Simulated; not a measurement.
# LiNb2: a trial structure relaxed

Where does LiNb2 go from the start given, Cu2Sb type (P4/nmm, No. 129)?

Computed with an electronic-structure code (DFT PBE, scalar-relativistic, plane waves, PAW, unless a step's input says otherwise).

## 1. The system as given

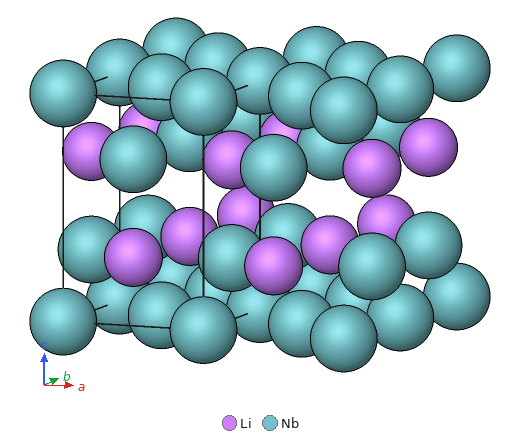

Start, viewed slightly off an axis; lithium purple, niobium teal. 2×2×1 cells are drawn. Atoms on the faces are drawn again on the opposite ones.

Coordinates:

```cif
data_structure
_symmetry_space_group_name_H-M 'P 1'
_symmetry_Int_Tables_number 1
_cell_length_a 3.7602
_cell_length_b 3.7602
_cell_length_c 5.7373
_cell_angle_alpha 90.000
_cell_angle_beta 90.000
_cell_angle_gamma 90.000
_cell_volume 81.12
loop_
_atom_site_label
_atom_site_type_symbol
_atom_site_fract_x
_atom_site_fract_y
_atom_site_fract_z
_atom_site_occupancy
Li1 Li 0.00000 0.50000 0.70000 1
Li2 Li 0.50000 0.00000 0.30000 1
Nb1 Nb 0.00000 0.00000 0.00000 1
Nb2 Nb 0.50000 0.50000 0.00000 1
Nb3 Nb 0.00000 0.50000 0.27000 1
Nb4 Nb 0.50000 0.00000 0.73000 1
```

## 2. Probe: one point at the start

input.yaml

```yaml
crystal:
  lattice:
    - [3.7601605867, 0.0, 0.0]
    - [0.0, 3.7601605867, 0.0]
    - [0.0, 0.0, 5.7372590515]
  atoms:
    - { symbol: Li, position: [0.0, 0.5, 0.7] }
    - { symbol: Li, position: [0.5, 0.0, 0.3] }
    - { symbol: Nb, position: [0.0, 0.0, 0.0] }
    - { symbol: Nb, position: [0.5, 0.5, 0.0] }
    - { symbol: Nb, position: [0.0, 0.5, 0.27] }
    - { symbol: Nb, position: [0.5, 0.0, 0.73] }
basis:
  ecutwfc: 420
kpoints:
  mp_grid: { grid: [6, 6, 4] }
hamiltonian:
  xc: pbe
scf:
  occupations: { method: gaussian, width: 0.1 }
  lower_state_search: "off"
output:
  forces: true
  stress: true
  eigenvalues: true
```

On the command line:

```
$ dft run input.yaml --threads 1 --pin off --max-ram 2560MiB --backend cpu --events-out ev --progress --plain --runs-dir out
```

The log of the run, shortened:

```text
[...]
SCF converged after 6 iterations
Free energy (F): -18609.352786 eV
[...]
E sigma→0 (E₀):  -18609.328522 eV
Entropy (-TS):   -0.048526 eV (-8.088 meV/atom)
Fermi energy:    17.302629 eV
[...]
--- Forces (eV/Å), atoms counted from 1 ---
  atom   1  Li     0.00000000     0.00000000    -0.92659201
  atom   2  Li     0.00000000     0.00000000     0.92659201
  atom   3  Nb     0.00000000     0.00000000     0.00000000
  atom   4  Nb     0.00000000     0.00000000     0.00000000
  atom   5  Nb     0.00000000     0.00000000     5.23178059
  atom   6  Nb     0.00000000     0.00000000    -5.23178059
[...]
--- Stress (GPa, compression-positive) ---
       60.393085       0.000000       0.000000
        0.000000      60.393085       0.000000
        0.000000       0.000000      57.282901
  P = ⅓ Tr σ = 59.3564 GPa (593.564 kbar)
--- Band table (eV; the first three rows and the last of 30) ---
[...]
```

It took 2.4 s on 1 thread of Intel Xeon 6975P-C (Granite Rapids), shared host; peak memory 0.41 GiB.

Read-out: pressure 59.4 GPa, largest force 5.23 eV/Å, gap on this mesh none (metal). With stress or forces this large, a rough relaxation on a coarse mesh goes ahead of the careful one.

## 3. Rough relaxation on the coarse mesh

Changes to input.yaml since step 2:

```diff
@@ -15,3 +15,3 @@
 kpoints:
-  mp_grid: { grid: [6, 6, 4] }
+  mp_grid: { grid: [4, 4, 4] }
 hamiltonian:
@@ -25 +25,6 @@
   eigenvalues: true
+relax:
+  adjacent_minimum: "off"
+  f_tol: 0.04
+  max_steps: 70
+  cell: { stress_tol: 0.4 }
```

On the command line:

```
$ dft run input.yaml --threads 1 --pin off --max-ram 2560MiB --backend cpu --events-out ev --progress --plain --runs-dir out
```

The log of the run:

```text
Warning: RAYON_NUM_THREADS=1 ignored (pool sized by the plan → 1); use --threads N
Engine: dft, x86_64-unknown-linux-gnu
Pseudopotentials: kind: paw
Pseudopotential: Li, paw, valence charge 3, recommended cutoff 420 eV (normal), Li.paw
Pseudopotential: Nb, paw, valence charge 13, recommended cutoff 420 eV (normal), Nb.paw
Functional definition: PBE
  parameter kappa = 0.804
  parameter beta = 0.06672455060314922
  exchange = pbe_x(kappa = kappa, mu = beta*pi^2/3)
  correlation = pbe_c(beta = beta)
Crystal: 6 atoms, lattice volume = 81.118 Å³
Basis set: ecut = 420 eV, 1563 PW (Γ), exchange–correlation on 54×54×80 points (8 copies of the dense FFT grid, shifted against one another)
Bands: 35, of which v1, the nominal top of the filled ones, is band 29 counted from 1 (28 counted from 0)
Symmetry: 16 space group operations
Space group: P4/nmm (ITA 129), of the structure as read, at distance tolerance 4.3e-5 Å
k-points: 18 of 64
Non-local potential: Li, projectors of the file, l = 0: 3, l = 1: 2, l = 2: 1
Non-local potential: Nb, projectors of the file, l = 0: 3, l = 1: 2, l = 2: 2, l = 3: 1
PAW form: soft (Blöchl's): semilocal exchange-correlation on the pseudo side does not see the compensation charge
PAW one-centre angular grid: Li, 110 points (default); XC on 64 Gauss nodes
PAW one-centre angular grid: Nb, 590 points (default); XC on 64 Gauss nodes
Initial density: superposition of atomic densities (neutral atoms: chi_scale 0, normalization atom), corrected by the library's trained network
Initial wavefunctions: pseudopotential atomic-orbital guess
Functional: x = pbe(κ = 0.804, μ = 0.2195149727645171), c = pbe(β = 0.06672455060314922)
SCF iter   1: F=—  HF=-18609.417549 eV  |F-HF|=—  |Δ(HF+E_count)|=         —  Δρ=1.03e-2  dr2=1.00e-1  ethr=1.77e-3  ⟨swp⟩=6.0  Hψ=2581  notcnv=0
preconditioner: auto → Kerker (q_TF=auto, 2.580 Å⁻¹)  [metal: Δε(μ)=0.042 eV  Ē_g=3.968 eV  σ=0.100 eV  W_gap=0.24  n_scr=20 (ndim 8)  ℏωp=19.3 eV  f_vac=0.000  D(μ)=5.40/eV (n_scr^D=50)]
SCF iter   2: F=—  HF=-18609.402844 eV  |F-HF|=—  |Δ(HF+E_count)|=   1.47e-2  Δρ=5.45e-3  dr2=2.50e-2  ethr=1.73e-4  ⟨swp⟩=1.0  Hψ=774  notcnv=0
SCF iter   3: F=—  HF=-18609.398961 eV  |F-HF|=—  |Δ(HF+E_count)|=   3.88e-3  Δρ=7.01e-4  dr2=2.78e-4  ethr=4.31e-5  ⟨swp⟩=2.1  Hψ=843  notcnv=0
SCF iter   4: F=—  HF=-18609.398999 eV  |F-HF|=—  |Δ(HF+E_count)|=   3.79e-5  Δρ=1.49e-4  dr2=1.68e-5  ethr=4.79e-7  ⟨swp⟩=2.7  Hψ=1069  notcnv=0
SCF iter   5: F=—  HF=-18609.399018 eV  |F-HF|=—  |Δ(HF+E_count)|=   1.91e-5  Δρ=3.33e-5  dr2=1.46e-6  ethr=2.90e-8  ⟨swp⟩=2.1  Hψ=833  notcnv=0
SCF iter   6: F=—  HF=-18609.399018 eV  |F-HF|=—  |Δ(HF+E_count)|=   3.44e-8  Δρ=8.89e-6  dr2=1.05e-7  ethr=2.52e-9  ⟨swp⟩=2.0  Hψ=739  notcnv=0
SCF iter   7: F=-18609.399018 eV  HF=-18609.399018 eV  |F-HF|=2.22e-9  |Δ(HF+E_count)|=   9.80e-9  Δρ=2.05e-6  dr2=5.39e-9  ethr=1.72e-10  ⟨swp⟩=8.5  Hψ=2280  notcnv=0
SCF 1 converged in 7 iterations: F = -18609.399018 eV  dr2 = 5.39e-9
relax step   1: F+E_penalty+E_count = -18609.39901798 eV  Δ(F+E_penalty+E_count) = +0.000e0 eV  max|allowed force component| = 5.604e0 eV/Å  Δτ_max = 0.0000 Å  P = +59.923 GPa  Ω = 81.118 Å³  (7 SCF iters, dr2 threshold 1.00e-7 eV, accepted)
Crystal: 6 atoms, lattice volume = 93.040 Å³
Basis set: ecut = 420 eV, 1811 PW (Γ), exchange–correlation on 54×54×80 points (8 copies of the dense FFT grid, shifted against one another)
Initial density: handed on by an earlier stage of this run
Initial wavefunctions: those handed on with the density
SCF iter   1: F=—  HF=-18613.439217 eV  |F-HF|=—  |Δ(HF+E_count)|=         —  Δρ=2.96e-2  dr2=3.32e0  ethr=3.10e-3  ⟨swp⟩=6.4  Hψ=2302  notcnv=0
preconditioner: auto → Kerker (q_TF=auto, 2.522 Å⁻¹)  [metal: Δε(μ)=0.044 eV  Ē_g=3.281 eV  σ=0.100 eV  W_gap=0.24  n_scr=28 (ndim 8)  ℏωp=18.1 eV  f_vac=0.000  D(μ)=8.10/eV (n_scr^D=106)]
SCF iter   2: F=—  HF=-18613.208971 eV  |F-HF|=—  |Δ(HF+E_count)|=   2.30e-1  Δρ=1.43e-2  dr2=7.87e-1  ethr=3.10e-3  ⟨swp⟩=1.2  Hψ=782  notcnv=0  defer=1
SCF iter   3: F=—  HF=-18613.133411 eV  |F-HF|=—  |Δ(HF+E_count)|=   7.56e-2  Δρ=1.78e-3  dr2=3.94e-3  ethr=1.36e-3  ⟨swp⟩=2.1  Hψ=886  notcnv=0  defer=11
SCF iter   4: F=—  HF=-18613.133214 eV  |F-HF|=—  |Δ(HF+E_count)|=   1.97e-4  Δρ=3.95e-4  dr2=1.61e-4  ethr=6.80e-6  ⟨swp⟩=2.3  Hψ=948  notcnv=0  defer=16
SCF iter   5: F=—  HF=-18613.133214 eV  |F-HF|=—  |Δ(HF+E_count)|=   2.37e-7  Δρ=1.13e-4  dr2=1.23e-5  ethr=2.77e-7  ⟨swp⟩=2.2  Hψ=899  notcnv=0  defer=16
SCF iter   6: F=—  HF=-18613.133215 eV  |F-HF|=—  |Δ(HF+E_count)|=   3.40e-7  Δρ=2.74e-5  dr2=8.51e-7  ethr=2.12e-8  ⟨swp⟩=2.2  Hψ=1008  notcnv=0  defer=16
SCF iter   7: F=-18613.133215 eV  HF=-18613.133215 eV  |F-HF|=1.12e-8  |Δ(HF+E_count)|=   1.24e-7  Δρ=5.52e-6  dr2=3.77e-8  ethr=1.03e-9  ⟨swp⟩=8.5  Hψ=2504  notcnv=0
SCF 2 converged in 7 iterations: F = -18613.133215 eV  dr2 = 3.77e-8
relax step   2: F+E_penalty+E_count = -18613.13321469 eV  Δ(F+E_penalty+E_count) = -3.734e0 eV  max|allowed force component| = 2.002e0 eV/Å  Δτ_max = 0.0983 Å  P = +23.458 GPa  Ω = 93.040 Å³  energy of the carried Pulay correction = -2.676e-3 eV  (7 SCF iters, dr2 threshold 6.00e-7 eV, accepted)
Crystal: 6 atoms, lattice volume = 101.452 Å³
Basis set: ecut = 420 eV, 1997 PW (Γ), exchange–correlation on 54×54×80 points (8 copies of the dense FFT grid, shifted against one another)
iter 1 solved again at ethr=3.01e-3 eV; its pass at ethr=3.10e-3 eV (dr2=1.75e0 eV) is discarded
SCF iter   1: F=—  HF=-18614.295681 eV  |F-HF|=—  |Δ(HF+E_count)|=         —  Δρ=1.93e-2  dr2=1.74e0  ethr=3.01e-3  ⟨swp⟩=1.0  Hψ=3115  notcnv=0
preconditioner: auto → Kerker (q_TF=auto, 2.486 Å⁻¹)  [metal: Δε(μ)=0.015 eV  Ē_g=2.945 eV  σ=0.100 eV  W_gap=0.09  n_scr=28 (ndim 8)  ℏωp=17.3 eV  f_vac=0.000  D(μ)=9.90/eV (n_scr^D=124)]
SCF iter   2: F=—  HF=-18614.187838 eV  |F-HF|=—  |Δ(HF+E_count)|=   1.08e-1  Δρ=9.04e-3  dr2=3.82e-1  ethr=3.01e-3  ⟨swp⟩=1.0  Hψ=630  notcnv=0
SCF iter   3: F=—  HF=-18614.156165 eV  |F-HF|=—  |Δ(HF+E_count)|=   3.17e-2  Δρ=1.41e-3  dr2=2.39e-3  ethr=6.58e-4  ⟨swp⟩=2.0  Hψ=769  notcnv=0
SCF iter   4: F=—  HF=-18614.156077 eV  |F-HF|=—  |Δ(HF+E_count)|=   8.80e-5  Δρ=3.03e-4  dr2=1.65e-4  ethr=4.11e-6  ⟨swp⟩=2.2  Hψ=962  notcnv=0
SCF iter   5: F=—  HF=-18614.156077 eV  |F-HF|=—  |Δ(HF+E_count)|=   2.65e-7  Δρ=9.86e-5  dr2=1.19e-5  ethr=2.85e-7  ⟨swp⟩=2.2  Hψ=985  notcnv=0
SCF iter   6: F=—  HF=-18614.156076 eV  |F-HF|=—  |Δ(HF+E_count)|=   1.04e-6  Δρ=3.07e-5  dr2=1.49e-6  ethr=2.06e-8  ⟨swp⟩=2.0  Hψ=786  notcnv=0
SCF iter   7: F=-18614.156076 eV  HF=-18614.156076 eV  |F-HF|=1.14e-8  |Δ(HF+E_count)|=   1.03e-8  Δρ=6.96e-6  dr2=6.21e-8  ethr=1.03e-9  ⟨swp⟩=6.8  Hψ=2722  notcnv=0
SCF 3 converged in 7 iterations: F = -18614.156076 eV  dr2 = 6.21e-8
relax step   3: F+E_penalty+E_count = -18614.15607619 eV  Δ(F+E_penalty+E_count) = -1.023e0 eV  max|allowed force component| = 3.347e-1 eV/Å  Δτ_max = 0.0649 Å  P = +8.196 GPa  Ω = 101.452 Å³  energy of the carried Pulay correction = -4.355e-3 eV  (7 SCF iters, dr2 threshold 6.00e-7 eV, accepted)
[... 11 lines left out ...]
relax step   4: F+E_penalty+E_count = -18614.40304835 eV  Δ(F+E_penalty+E_count) = -2.470e-1 eV  max|allowed force component| = 1.295e-1 eV/Å  Δτ_max = 0.0244 Å  P = +3.796 GPa  Ω = 106.033 Å³  energy of the carried Pulay correction = -5.207e-3 eV  (6 SCF iters, dr2 threshold 6.00e-7 eV, accepted)
[... 11 lines left out ...]
relax step   5: F+E_penalty+E_count = -18614.49375137 eV  Δ(F+E_penalty+E_count) = -9.070e-2 eV  max|allowed force component| = 1.329e-1 eV/Å  Δτ_max = 0.0293 Å  P = +0.381 GPa  Ω = 110.261 Å³  energy of the carried Pulay correction = -5.958e-3 eV  (6 SCF iters, dr2 threshold 6.00e-7 eV, accepted)
[... 11 lines left out ...]
relax step   6: F+E_penalty+E_count = -18614.50232844 eV  Δ(F+E_penalty+E_count) = -8.577e-3 eV  max|allowed force component| = 3.984e-2 eV/Å  Δτ_max = 0.0324 Å  P = +0.477 GPa  Ω = 111.277 Å³  energy of the carried Pulay correction = -6.134e-3 eV  (6 SCF iters, dr2 threshold 6.00e-7 eV, accepted)
[... 11 lines left out ...]
relax step   7: F+E_penalty+E_count = -18614.50483050 eV  Δ(F+E_penalty+E_count) = -2.502e-3 eV  max|allowed force component| = 1.658e-2 eV/Å  Δτ_max = 0.0090 Å  P = +0.082 GPa  Ω = 112.039 Å³  energy of the carried Pulay correction = -6.264e-3 eV  (6 SCF iters, dr2 threshold 6.00e-7 eV, accepted)
[... 12 lines left out ...]
relax step   8: F+E_penalty+E_count = -18614.55184193 eV  Δ(F+E_penalty+E_count) = -4.701e-2 eV  max|allowed force component| = 1.263e-2 eV/Å  Δτ_max = 0.0000 Å  P = +0.753 GPa  Ω = 112.039 Å³  stress off target by 1.52e0 GPa  SCF on the basis re-selected at this cell (its energy is not comparable with the rows above)  (6 SCF iters)
[... 12 lines left out ...]
relax step   9: F+E_penalty+E_count = -18614.56945035 eV  Δ(F+E_penalty+E_count) = -1.761e-2 eV  max|allowed force component| = 2.211e-2 eV/Å  Δτ_max = 0.0510 Å  P = +0.023 GPa  Ω = 114.917 Å³  energy of the carried Pulay correction = -3.903e-4 eV  (6 SCF iters, dr2 threshold 6.00e-7 eV, accepted)
iter 1 solved again at ethr=2.57e-8 eV; its pass at ethr=3.10e-3 eV (dr2=1.49e-5 eV) is discarded
SCF iter   1: F=—  HF=-18614.569769 eV  |F-HF|=—  |Δ(HF+E_count)|=         —  Δρ=8.35e-5  dr2=7.18e-7  ethr=2.57e-8  ⟨swp⟩=3.8  Hψ=4380  notcnv=0
preconditioner: auto → Kerker (q_TF=auto, 2.434 Å⁻¹)  [metal: Δε(μ)=0.070 eV  Ē_g=2.794 eV  σ=0.100 eV  W_gap=0.38  n_scr=36 (ndim 8)  ℏωp=16.2 eV  f_vac=0.000  D(μ)=6.48/eV (n_scr^D=58)]
SCF iter   2: F=—  HF=-18614.569839 eV  |F-HF|=—  |Δ(HF+E_count)|=   7.09e-5  Δρ=4.31e-5  dr2=2.12e-7  ethr=1.24e-9  ⟨swp⟩=2.0  Hψ=1056  notcnv=0
SCF iter   3: F=—  HF=-18614.569847 eV  |F-HF|=—  |Δ(HF+E_count)|=   7.56e-6  Δρ=2.91e-6  dr2=1.38e-8  ethr=3.66e-10  ⟨swp⟩=2.0  Hψ=1071  notcnv=0
iter 4 did not close the SCF: its close was put off for the readings that it lacked (scf_convergence_deferred on its scf_iter line)
SCF iter   4: F=-18614.569847 eV  HF=-18614.569847 eV  |F-HF|=1.19e-9  |Δ(HF+E_count)|=   1.01e-9  Δρ=1.16e-6  dr2=2.09e-9  ethr=2.37e-11  ⟨swp⟩=1.0  Hψ=630  notcnv=0
iter 5 did not close the SCF: its close was put off for the readings that it lacked (scf_convergence_deferred on its scf_iter line)
SCF iter   5: F=-18614.569847 eV  HF=-18614.569847 eV  |F-HF|=2.55e-11  |Δ(HF+E_count)|=   1.56e-9  Δρ=1.66e-7  dr2=6.34e-11  ethr=3.60e-12  ⟨swp⟩=2.2  Hψ=841  notcnv=0
SCF iter   6: F=-18614.569847 eV  HF=-18614.569847 eV  |F-HF|=3.64e-12  |Δ(HF+E_count)|=  7.28e-12  Δρ=4.95e-8  dr2=4.10e-12  ethr=1.00e-12  ⟨swp⟩=1.6  Hψ=1393  notcnv=0
SCF 10 converged in 6 iterations: F = -18614.569847 eV  dr2 = 4.10e-12
relax step  10: F+E_penalty+E_count = -18614.56984703 eV  Δ(F+E_penalty+E_count) = -3.967e-4 eV  max|allowed force component| = 2.232e-2 eV/Å  Δτ_max = 0.0000 Å  P = +0.020 GPa  Ω = 114.917 Å³  stress off target by 3.56e-2 GPa  SCF on the basis re-selected at this cell (its energy is not comparable with the rows above)  (6 SCF iters)
basis re-selected at this cell: Δ(F+E_penalty+E_count) = -3.967e-4 eV, ΔP = -0.004 GPa vs the last step (what re-selecting the basis moved, of the pressure what is left beyond the Pulay correction that the steps carried, after the strain that the cell walked since its last selection, with what the two solves' SCF thresholds leave and, on support functions, any second-order correction that the steps lacked; it is no measure of the basis error at this ecutwfc). This SCF's stress stands 3.56e-2 GPa from its target on what of the cell is left free (relax.cell.stress_tol is 4.00e-1 GPa) and its largest allowed force component is 2.23e-2 eV/Å (relax.f_tol is 4.00e-2 eV/Å): within both
SCF converged after 6 iterations
Free energy (F): -18614.569847 eV
Harris-Foulkes:  -18614.569847 eV  (|F-HF|=3.64e-12)
Internal energy: -18614.537426 eV  (E = F + TS)
E sigma→0 (E₀):  -18614.553636 eV
Entropy (-TS):   -0.032421 eV (-5.404 meV/atom)
Fermi energy:    11.402286 eV
--- Per-component energies (eV) ---
  E_band       = -729.594679
  E_kinetic    = 1619.281623
  E_local      = -4932.275026  (includes V_loc(G=0)·N_el)
  E_nonlocal   = 417.721939
  E_hartree    = 1748.567638
  E_xc         = -719.626000
  E_vxc        = -874.048570  (∫ρ·V_xc dr)
  E_paw        = -12336.781050  (= ΣΔE_a)
  E_vpaw       = -457.409980  (= ΣTr[D̂ρ^β])
  E_aug_tail   = 0.000055  (compensation charges beyond the density's cutoff)
  E_ewald      = -4411.426605
  E_smearing   = -0.032421  (= −TS)
  E_closure    = 0.000000  (closes the sum)
  Σ components = -18614.569847   (vs F -18614.569847, Δ=0.00e0)
--- Forces (eV/Å), atoms counted from 1 ---
  atom   1  Li     0.00000000     0.00000000     0.02232214
  atom   2  Li    -0.00000000     0.00000000    -0.02232214
  atom   3  Nb    -0.00000000     0.00000000     0.00000000
  atom   4  Nb     0.00000000     0.00000000    -0.00000000
  atom   5  Nb    -0.00000000     0.00000000     0.00374893
  atom   6  Nb     0.00000000     0.00000000    -0.00374893
  max |Σ_I F_I| component: 3.04e-18 eV/Å
--- Stress (GPa, compression-positive) ---
        0.035560      -0.000000      -0.000000
       -0.000000       0.035560       0.000000
       -0.000000       0.000000      -0.011419
  P = ⅓ Tr σ = 0.0199 GPa (0.199 kbar)
--- Band table (eV; the first three rows and the last of 18) ---
  k-point 0: bands = ["-43.3438", "-43.2818", "-43.0086", "-42.8315", "-34.0031", "-34.0024", "-19.7701", "-19.7701", "-19.7019", "-19.4270", "-19.4270", "-19.3359", "-19.1476", "-19.1476", "-18.9149", "-18.7608", "-18.6076", "-18.6076", "6.2171", "7.6015", "8.1966", "8.8704", "9.3729", "9.3729", "9.4948", "9.5061", "10.2951", "11.0129", "11.2840", "11.2840", "12.4956", "13.0417", "13.3716", "14.2303", "14.4925"]
  k-point 1: bands = ["-43.3434", "-43.2822", "-43.0085", "-42.8315", "-34.0032", "-34.0024", "-19.7695", "-19.7695", "-19.7056", "-19.4287", "-19.4287", "-19.3297", "-19.1464", "-19.1464", "-18.9149", "-18.7634", "-18.6077", "-18.6077", "6.3591", "7.6101", "8.0727", "8.7818", "8.8733", "9.3571", "9.3571", "9.5960", "10.8476", "11.1783", "11.4523", "11.4523", "12.4211", "13.1226", "13.4299", "13.6578", "13.6578"]
  k-point 2: bands = ["-43.3431", "-43.2826", "-43.0085", "-42.8315", "-34.0032", "-34.0023", "-19.7689", "-19.7689", "-19.7091", "-19.4304", "-19.4304", "-19.3236", "-19.1453", "-19.1453", "-18.9149", "-18.7660", "-18.6078", "-18.6078", "6.5574", "7.6159", "7.8079", "8.4863", "8.8763", "9.3422", "9.3422", "9.7116", "10.6610", "11.6812", "11.6812", "11.7538", "12.3607", "13.1162", "13.1162", "13.1895", "13.4800"]
  k-point 17: bands = ["-43.2794", "-43.2794", "-42.9498", "-42.9498", "-34.0025", "-34.0025", "-19.9528", "-19.9528", "-19.6790", "-19.6790", "-19.4092", "-19.4092", "-19.0417", "-19.0417", "-18.7541", "-18.7541", "-18.5556", "-18.5556", "8.4648", "8.4648", "8.7975", "8.7975", "10.3500", "10.3500", "10.9069", "10.9069", "11.0146", "11.0146", "12.0923", "12.0923", "12.3269", "12.3269", "12.3740", "12.3740", "13.3144"]
--- Relaxed structure (8 steps of the walk, 8 accepted, 2 SCFs on fresh bases) ---
  F+E_penalty+E_count = -18614.56984703 eV   max|allowed force component| = 2.232e-2 eV/Å   (the final SCF, on the basis selected at the relaxed cell)
  cell:  # Å, volume = 114.9169 Å³
    - [4.000649019952616, 3.1158084068262456e-33, 0.0]
    - [3.1158084068262456e-33, 4.000649019952616, 0.0]
    - [0.0, 0.0, 7.179974936386522]
  atoms:
    - { symbol: Li, position: [-2.0007559974626248e-36, 0.5, 0.6759283590790196] }
    - { symbol: Li, position: [0.5, -2.5009449968282382e-36, 0.3240716409209803] }
    - { symbol: Nb, position: [-1.20045359847758e-36, 5.001889993656582e-37, 1.0078700533972844e-19] }
    - { symbol: Nb, position: [0.5, 0.5, 1.0078700533972844e-19] }
    - { symbol: Nb, position: [3.60136079543281e-36, 0.5, 0.27313724748298546] }
    - { symbol: Nb, position: [0.5, 3.001133996194365e-37, 0.7268627525170147] }
```

It took 21 s on 1 thread of Intel Xeon 6975P-C (Granite Rapids), shared host; peak memory 0.43 GiB.

Relaxation path:

| step | E - E(step 1) (eV/cell) | largest force component (eV/Å) | pressure (GPa) | volume (Å³) |
| --- | --- | --- | --- | --- |
| 1 | 0.0000 | 5.6036 | 59.92 | 81.12 |
| 2 | -3.7342 | 2.0019 | 23.46 | 93.04 |
| 3 | -4.7571 | 0.3347 | 8.20 | 101.45 |
| 4 | -5.0040 | 0.1295 | 3.80 | 106.03 |
| 5 | -5.0947 | 0.1329 | 0.38 | 110.26 |
| 6 | -5.1033 | 0.0398 | 0.48 | 111.28 |
| 7 | -5.1058 | 0.0166 | 0.08 | 112.04 |
| 8 | -5.1528 | 0.0126 | 0.75 | 112.04 |
| 9 | -5.1704 | 0.0221 | 0.02 | 114.92 |
| 10 | -5.1708 | 0.0223 | 0.02 | 114.92 |

Step 1 is the start. Steps 8, 10 each repeat the geometry before them on a plane-wave basis chosen anew, so the energy can jump there without any move.

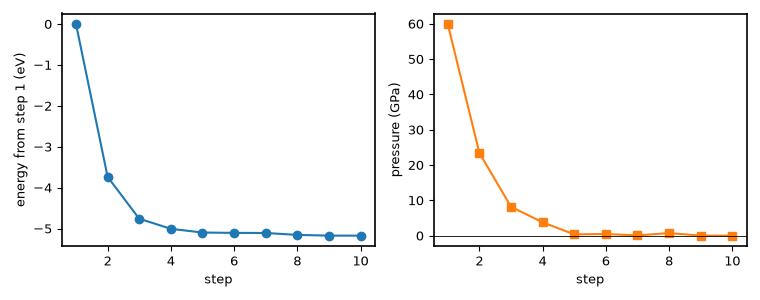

Energy and pressure along the relaxation.

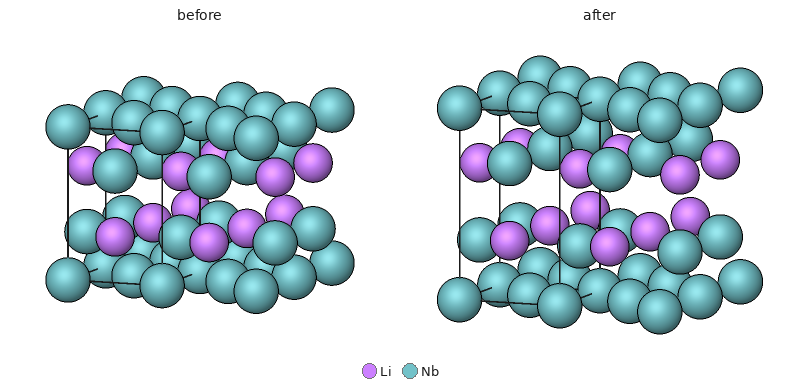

The structure before (left) and after (right) the relaxation, drawn at the same scale.

|  | before | after | change |
| --- | --- | --- | --- |
| a (Å) | 3.760 | 4.001 | +6.4 % |
| b (Å) | 3.760 | 4.001 | +6.4 % |
| c (Å) | 5.737 | 7.180 | +25.1 % |
| volume (Å³/atom) | 13.52 | 19.15 | +41.7 % |
| shortest distance (Å) | 2.436 | 2.801 | +15.0 % |
| space group (0.01 Å) | P4/nmm | P4/nmm | same |

Forces and stress were held to the start's 16 operations: a distortion of lower symmetry was not tested.

(Part 1 of 2 ends here.)
